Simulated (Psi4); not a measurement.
# C2H3BrO (acetyl bromide) at MP3/6-31G(d) (spherical functions)

Aim: the vertical ionisation energy of C2H3BrO (acetyl bromide) at MP3/6-31G* (spherical functions), from 2 runs. Input form: a QCSchema input.

The results are computed with Psi4 1.11.

6 further runs of the same task are left out: 3 that didn't finish, 3 set aside as unsound or not needed.

## Step 1: The molecule

The species is C2H3BrO (7 atoms), meant as a singlet with charge 0. As SMILES, `CC(=O)Br`. Geometry: relaxed at PBE0-D4/def2-TZVP.

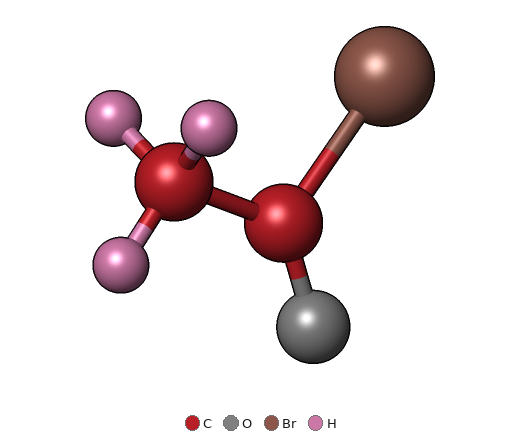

Viewed from a chosen angle; carbon red, oxygen grey, bromine brown, hydrogen pink.

## Step 2: The energy at MP3/6-31G(d) (spherical functions)

The input, c2h3bro.json:

```json
{
  "schema_name": "qcschema_input",
  "schema_version": 1,
  "molecule": {
    "schema_name": "qcschema_molecule",
    "schema_version": 2,
    "symbols": ["C", "C", "O", "Br", "H", "H", "H"],
    "geometry": [0.59945892, 1.1129542, 0.42258056, -0.65426098, -1.38214569, 0.06117043, -1.15178807, -2.90877983, 1.59632725, -1.4966253, -1.98863439, -3.52774073, 1.03377468, 1.37623084, 2.41781009, -0.64868629, 2.60719844, -0.2560201, 2.31816483, 1.18315753, -0.7141275],
    "molecular_charge": 0,
    "molecular_multiplicity": 1,
    "fix_symmetry": "c1"
  },
  "driver": "energy",
  "model": {
    "method": "mp3",
    "basis": "6-31G*"
  },
  "keywords": {
    "puream": true,
    "e_convergence": 1e-09,
    "d_convergence": 1e-08,
    "scf_type": "pk",
    "num_frozen_docc": 12,
    "mp_type": "conv"
  }
}
```

Run with:

```
$ psi4 --qcschema c2h3bro.json -n 1 --memory 1600MB
```

stdout:

```text
Psi4 1.11 release

   => Loading Basis Set <=

    Name: 6-31G*
    Role: ORBITAL
    Keyword: BASIS

         ---------------------------------------------------------
                                   SCF
                              RHF Reference
                        1 Threads,   1525 MiB Core
         ---------------------------------------------------------

  ==> Geometry <==

    Molecular point group: c1
    Full point group: C1

    Geometry (in Bohr), charge = 0, multiplicity = 1:

       Center              X                  Y                   Z               Mass
    ------------   -----------------  -----------------  -----------------  -----------------
         C            1.702220605848     2.765357802895     2.436791691107    12.000000000000
         C            0.448500705848     0.270257912895     2.075381561107    12.000000000000
         O           -0.049026384152    -1.256376227105     3.610538381107    15.994914619570
         BR          -0.393863614152    -0.336230787105    -1.513529598893    78.918337600000
         H            2.136536365848     3.028634442895     4.432021221107     1.007825032230
         H            0.454075395848     4.259602042895     1.758191031107     1.007825032230
         H            3.420926515848     2.835561132895     1.300083631107     1.007825032230

  Running in c1 symmetry.

  Rotational constants: A =      0.34084  B =      0.10129  C =      0.07923 [cm^-1]
  Rotational constants: A =  10218.08857  B =   3036.72005  C =   2375.27852 [MHz]
  Nuclear repulsion =  229.004579660517550

  Charge       = 0
  Multiplicity = 1
  Electrons    = 58
  Nalpha       = 29
  Nbeta        = 29

  ==> Algorithm <==

  SCF Algorithm Type is PK.
  DIIS enabled.
  MOM disabled.
  Fractional occupation disabled.
  Guess Type is SAD.
  Energy threshold   = 1.00e-09
  Density threshold  = 1.00e-08
  Integral threshold = 1.00e-12

  ==> Primary Basis <==

  Basis Set: 6-31G*
    Blend: 6-31G*
    Number of shells: 36
    Number of basis functions: 80
    Number of Cartesian functions: 86
    Spherical Harmonics?: true
    Max angular momentum: 2

  ==> Integral Setup <==

  Using in-core PK algorithm.
   Calculation information:
      Number of atoms:                   7
      Number of AO shells:              36
      Number of primitives:            100
      Number of atomic orbitals:        86
      Number of basis functions:        80

      Integral cutoff                 1.00e-12
      Number of threads:                 1

  Performing in-core PK
  Using 10500840 doubles for integral storage.
  We computed 198758 shell quartets total.
  Whereas there are 222111 unique shell quartets.

  ==> DiskJK: Disk-Based J/K Matrices <==

    J tasked:                  Yes
    K tasked:                  Yes
    wK tasked:                  No
    Memory [MiB]:             1144
    Schwarz Cutoff:          1E-12

  Minimum eigenvalue in the overlap matrix is 6.6173781896E-03.
  Reciprocal condition number of the overlap matrix is 1.3826657632E-03.
    Using symmetric orthogonalization.

  ==> Pre-Iterations <==

  SCF Guess: Superposition of Atomic Densities via on-the-fly atomic UHF (no occupation information).

   -------------------------
    Irrep   Nso     Nmo
   -------------------------
     A         80      80
   -------------------------
    Total      80      80
   -------------------------

  ==> Iterations <==

                        Total Energy        Delta E     RMS |[F,P]|

   @RHF iter SAD: -2722.03604607939451   -2.72204e+03   0.00000e+00
   @RHF iter   1: -2724.15566291686036   -2.11962e+00   1.51259e-02 ADIIS/DIIS
   @RHF iter   2: -2724.35187231765667   -1.96209e-01   8.56643e-03 ADIIS/DIIS
   @RHF iter   3: -2724.44283882041736   -9.09665e-02   1.09269e-03 ADIIS/DIIS
   @RHF iter   4: -2724.44643130186569   -3.59248e-03   3.76364e-04 ADIIS/DIIS
   @RHF iter   5: -2724.44713844453736   -7.07143e-04   8.83264e-05 DIIS
   @RHF iter   6: -2724.44721665305906   -7.82085e-05   4.42704e-05 DIIS
   @RHF iter   7: -2724.44723933072555   -2.26777e-05   1.73760e-05 DIIS
   @RHF iter   8: -2724.44724275360113   -3.42288e-06   4.45025e-06 DIIS
   @RHF iter   9: -2724.44724295093692   -1.97336e-07   7.34722e-07 DIIS
   @RHF iter  10: -2724.44724295483684   -3.89991e-09   2.36119e-07 DIIS
   @RHF iter  11: -2724.44724295528295   -4.46107e-10   6.96129e-08 DIIS
   @RHF iter  12: -2724.44724295533297   -5.00222e-11   2.03224e-08 DIIS
   @RHF iter  13: -2724.44724295534343   -1.04592e-11   6.16935e-09 DIIS
  Energy and wave function converged.

  ==> Post-Iterations <==

    Orbital Energies [Eh]
    ---------------------

    Doubly Occupied:

       1A   -490.017403     2A    -65.196745     3A    -58.555302
       4A    -58.553944     5A    -58.553808     6A    -20.612964
       7A    -11.415374     8A    -11.268214     9A     -9.856004
      10A     -7.468250    11A     -7.460420    12A     -7.459819
      13A     -3.188415    14A     -3.185189    15A     -3.184450
      16A     -3.176159    17A     -3.176146    18A     -1.461849
      19A     -1.078617    20A     -1.005935    21A     -0.773448
      22A     -0.675185    23A     -0.671331    24A     -0.646054
      25A     -0.582515    26A     -0.553872    27A     -0.433755
      28A     -0.423579    29A     -0.419801

    Virtual:

      30A      0.129413    31A      0.139239    32A      0.229293
      33A      0.280801    34A      0.293276    35A      0.375772
      36A      0.404906    37A      0.435331    38A      0.494140
      39A      0.501159    40A      0.516472    41A      0.702526
      42A      0.706429    43A      0.739075    44A      0.767586
      45A      0.824007    46A      0.858654    47A      0.906056
      48A      0.949964    49A      0.959727    50A      1.035589
      51A      1.065125    52A      1.103335    53A      1.113799
      54A      1.146379    55A      1.196792    56A      1.218045
      57A      1.285120    58A      1.350291    59A      1.524209
      60A      1.639000    61A      1.805200    62A      1.940954
      63A      1.948987    64A      2.081536    65A      2.094689
      66A      2.121293    67A      2.348610    68A      2.352767
      69A      2.486440    70A      2.610937    71A      2.690280
      72A      2.892792    73A      2.925648    74A      3.194154
      75A      3.344575    76A      5.310863    77A      5.320663
      78A      5.359536    79A      5.430910    80A      5.557125

    Final Occupation by Irrep:
              A
    DOCC [    29 ]
    NA   [    29 ]
    NB   [    29 ]

  @RHF Final Energy: -2724.44724295534343

   => Energetics <=

    Nuclear Repulsion Energy =            229.0045796605175497
    One-Electron Energy =               -4244.7945500443311175
    Two-Electron Energy =                1291.3427274284697432
    Total Energy =                      -2724.4472429553434267

Computation Completed

Properties will be evaluated at   0.000000,   0.000000,   0.000000 [a0]

Properties computed using the SCF density matrix

 Multipole Moments:

 ------------------------------------------------------------------------------------
     Multipole            Electronic (a.u.)      Nuclear  (a.u.)        Total (a.u.)
 ------------------------------------------------------------------------------------

 L = 1.  Multiply by 2.5417464519 to convert [e a0] to [Debye]
 Dipole X            :         -4.1948401            4.7384286            0.5435885
 Dipole Y            :         -5.4297168            6.5184045            1.0886878
 Dipole Z            :        -10.3387089           10.4741065            0.1353976
 Magnitude           :                                                    1.2243619

 ------------------------------------------------------------------------------------

	total time  =          3 seconds =       0.05 minutes
 MINTS: Wrapper to libmints.

   Calculation information:
      Number of threads:                 1
      Number of atoms:                   7
      Number of AO shells:              36
      Number of SO shells:              36
      Number of primitives:            100
      Number of atomic orbitals:        86
      Number of basis functions:        80

      Number of irreps:                  1
      Integral cutoff                 1.00e-12
      Number of functions per irrep: [  80 ]

 OEINTS: Overlap, kinetic, potential, dipole, and quadrupole integrals
         stored in file 35.

      Computing two-electron integrals...done
      Computed 4593822 non-zero two-electron integrals.
        Stored in file 33.

  Module OCC Options:
  ----------------------------------------------------------------------------
  ACTIVE                        => (empty)
  BASIS_RELATIVISTIC            => (empty)
  BENCH                         => (empty)
  CACHELEVEL                    => (empty)
  CCL_ENERGY                    => (empty)
  CC_MAXITER                    => (empty)
  CC_TYPE                       => (empty)
  CEPA_OS_SCALE                 => (empty)
  CEPA_SOS_SCALE                => (empty)
  CEPA_SS_SCALE                 => (empty)
  CEPA_TYPE                     => (empty)
  CI_TYPE                       => (empty)
  CUBEPROP_BASIS_FUNCTIONS      => (empty)
  CUBEPROP_FILEPATH             => (empty)
  CUBEPROP_ISOCONTOUR_THRESHOLD => (empty)
  CUBEPROP_ORBITALS             => (empty)
  CUBEPROP_TASKS                => (empty)
  CUBIC_BASIS_TOLERANCE         => (empty)
  CUBIC_BLOCK_MAX_POINTS        => (empty)
  CUBIC_GRID_OVERAGE            => (empty)
  CUBIC_GRID_SPACING            => (empty)
  CUTOFF                        => (empty)
  DDX                           => (empty)
  DEBUG                         => (empty)
  DERTYPE                       => (empty)
  DF_BASIS_CC                   => (empty)
  DIE_IF_NOT_CONVERGED          => (empty)
  DIIS_MAX_VECS                 => (empty)
  DIIS_MIN_VECS                 => (empty)
  DKH_ORDER                     => (empty)
  DOCC                          => (empty)
  DO_DIIS                       => (empty)
  DO_LEVEL_SHIFT                => (empty)
  DO_SCS                        => (empty)
  DO_SOS                        => (empty)
  E3_SCALE                      => (empty)
  EA_POLES                      => (empty)
  EKT_EA                        => (empty)
  EKT_IP                        => (empty)
  EP_EA_POLES                   => (empty)
  EP_IP_POLES                   => (empty)
  EP_MAXITER                    => (empty)
  EXTERNAL_POTENTIAL_SYMMETRY   => (empty)
  E_CONVERGENCE                 => 1e-09           !
  FREEZE_CORE                   => (empty)
  FREEZE_CORE_POLICY            => (empty)
  FROZEN_DOCC                   => (empty)
  FROZEN_UOCC                   => (empty)
  INTEGRAL_PACKAGE              => (empty)
  IP_POLES                      => (empty)
  LEVEL_SHIFT                   => (empty)
  LITERAL_CFOUR                 => (empty)
  LS_THC_BASIS_TOLERANCE        => (empty)
  LS_THC_DF                     => (empty)
  LS_THC_PRUNING_SCHEME         => (empty)
  LS_THC_RADIAL_POINTS          => (empty)
  LS_THC_SPHERICAL_POINTS       => (empty)
  LS_THC_S_EPSILON              => (empty)
  LS_THC_WEIGHTS_TOLERANCE      => (empty)
  MAT_NUM_COLUMN_PRINT          => (empty)
  MAX_MOGRAD_CONVERGENCE        => (empty)
  MAX_RADIAL_MOMENT             => (empty)
  MBIS_D_CONVERGENCE            => (empty)
  MBIS_MAXITER                  => (empty)
  MBIS_PRUNING_SCHEME           => (empty)
  MBIS_RADIAL_POINTS            => (empty)
  MBIS_SPHERICAL_POINTS         => (empty)
  MOGRAD_DAMPING                => (empty)
  MOLDEN_WITH_VIRTUAL           => (empty)
  MO_MAXITER                    => (empty)
  MO_READ                       => (empty)
  MO_STEP_MAX                   => (empty)
  MO_WRITE                      => (empty)
  MP2_OS_SCALE                  => (empty)
  MP2_SOS_SCALE                 => (empty)
  MP2_SOS_SCALE2                => (empty)
  MP2_SS_SCALE                  => (empty)
  MP2_TYPE                      => (empty)
  MP_TYPE                       => CONV            !
  NAT_ORBS                      => (empty)
  NUM_FROZEN_DOCC               => 12              !
  NUM_FROZEN_UOCC               => (empty)
  NUM_GPUS                      => (empty)
  OCC_ORBS_PRINT                => (empty)
  OEPROP                        => (empty)
  OPT_METHOD                    => (empty)
  ORBITAL_OPTIMIZER_PACKAGE     => (empty)
  ORB_OPT                       => FALSE           !
  ORB_RESP_SOLVER               => (empty)
  ORTH_TYPE                     => (empty)
  OS_SCALE                      => (empty)
  PARENT_SYMMETRY               => (empty)
  PCG_BETA_TYPE                 => (empty)
  PCG_CONVERGENCE               => (empty)
  PCG_MAXITER                   => (empty)
  PCM                           => (empty)
  PE                            => (empty)
  PRINT                         => (empty)
  PRINT_NOONS                   => (empty)
  PROPERTIES                    => (empty)
  PROPERTIES_ORIGIN             => (empty)
  PUREAM                        => TRUE            !
  QC_MODULE                     => (empty)
  RAS1                          => (empty)
  RAS2                          => (empty)
  RAS3                          => (empty)
  RAS4                          => (empty)
  RELATIVISTIC                  => (empty)
  RELAXED                       => (empty)
  REMP_A                        => (empty)
  RESTRICTED_DOCC               => (empty)
  RESTRICTED_UOCC               => (empty)
  RMS_MOGRAD_CONVERGENCE        => (empty)
  R_CONVERGENCE                 => (empty)
  SCF_TYPE                      => PK              !
  SCREENING                     => (empty)
  SCS_TYPE                      => (empty)
  SOCC                          => (empty)
  SOS_TYPE                      => (empty)
  SPIN_SCALE_TYPE               => NONE            !
  SS_SCALE                      => (empty)
  SYMMETRIZE                    => (empty)
  TPDM_ABCD_TYPE                => (empty)
  WFN                           => (empty)
  WFN_TYPE                      => OMP3            !
  WRITER_FILE_LABEL             => (empty)
  ZORA_BASIS_TOLERANCE          => (empty)
  ZORA_NR_DEBUG                 => (empty)
  ZORA_PRUNING_SCHEME           => (empty)
  ZORA_RADIAL_POINTS            => (empty)
  ZORA_SPHERICAL_POINTS         => (empty)

 ==============================================================================
 ==============================================================================
 ==============================================================================

                             MP3

 ==============================================================================
 ==============================================================================
 ==============================================================================

	MO spaces per irreps...

	IRREP   FC    OCC   VIR  FV
	==============================
	   A    12    17    51    0
	==============================

	Computing MP2 energy using SCF MOs (Canonical MP2)...
	==============================================================================
	Nuclear Repulsion Energy (a.u.)    :   229.00457966051755
	SCF Energy (a.u.)                  : -2724.44724295534343
	REF Energy (a.u.)                  : -2724.44724295534343
	Alpha-Alpha Contribution (a.u.)    :    -0.09784203783632
	Alpha-Beta Contribution (a.u.)     :    -0.48736715958967
	Beta-Beta Contribution (a.u.)      :    -0.09784203783632
	Scaled_SS Correlation Energy (a.u.):    -0.06522802522421
	Scaled_OS Correlation Energy (a.u.):    -0.58484059150760
	SCS-MP2 Total Energy (a.u.)        : -2725.09731157207534
	SOS-MP2 Total Energy (a.u.)        : -2725.08082026280999
	SCSN-MP2 Total Energy (a.u.)       : -2724.79164692852737
	SCS-MP2-VDW Total Energy (a.u.)    : -2725.16891495745404
	SOS-PI-MP2 Total Energy (a.u.)     : -2725.12955697876896
	MP2 Correlation Energy (a.u.)      :    -0.68305123526230
	MP2 Total Energy (a.u.)            : -2725.13029419060558
	==============================================================================

	Computing MP3 energy using SCF MOs (Canonical MP3)...
	==============================================================================
	Nuclear Repulsion Energy (a.u.)    :   229.00457966051755
	SCF Energy (a.u.)                  : -2724.44724295534343
	REF Energy (a.u.)                  : -2724.44724295534343
	Alpha-Alpha Contribution (a.u.)    :    -0.08887119233328
	Alpha-Beta Contribution (a.u.)     :    -0.50948532254747
	Beta-Beta Contribution (a.u.)      :    -0.08887119233328
	MP2.5 Correlation Energy (a.u.)    :    -0.68513947123802
	MP2.5 Total Energy (a.u.)          : -2725.13238242658144
	SCS-MP3 Total Energy (a.u.)        : -2725.09835569006327
	3rd Order Energy (a.u.)            :    -0.00417647195172
	MP3 Correlation Energy (a.u.)      :    -0.68722770721402
	MP3 Total Energy (a.u.)            : -2725.13447066255731
	==============================================================================

	total time  =          3 seconds =       0.05 minutes

    Psi4 run time: 0:00:08.74
```

The result, in JSON:

```text
{
 "driver": "energy",
 "model": {
  "method": "mp3",
  "basis": "6-31G*"
 },
 "success": true,
 "return_result": -2725.1344706625573,
 "properties": {
  "calcinfo_nbasis": 80,
  "calcinfo_nmo": 80,
  "calcinfo_nalpha": 29,
  "calcinfo_nbeta": 29,
  "calcinfo_natom": 7,
  "nuclear_repulsion_energy": 229.00457966051755,
  "return_energy": -2725.1344706625573,
  "scf_one_electron_energy": -4244.794550044331,
  "scf_two_electron_energy": 1291.3427274284697,
  "scf_dipole_moment": [0.5435884799666928, 1.0886877744578713, 0.13539761092135727],
  "scf_total_energy": -2724.4472429553434,
  "scf_iterations": 13,
  "mp2_same_spin_correlation_energy": -0.19568407567263318,
  "mp2_opposite_spin_correlation_energy": -0.48736715958966687,
  "mp2_singles_energy": 0.0,
  "mp2_doubles_energy": -0.6830512352623,
  "mp2_correlation_energy": -0.6830512352621554,
  "mp2_total_energy": -2725.1302941906056
 }
}
```

Run time: 11 s. Hardware: 1 thread of AMD EPYC 7R43 (Zen 3), shared host; peak memory 0.42 GiB.

(Part 1 of 2 ends here.)
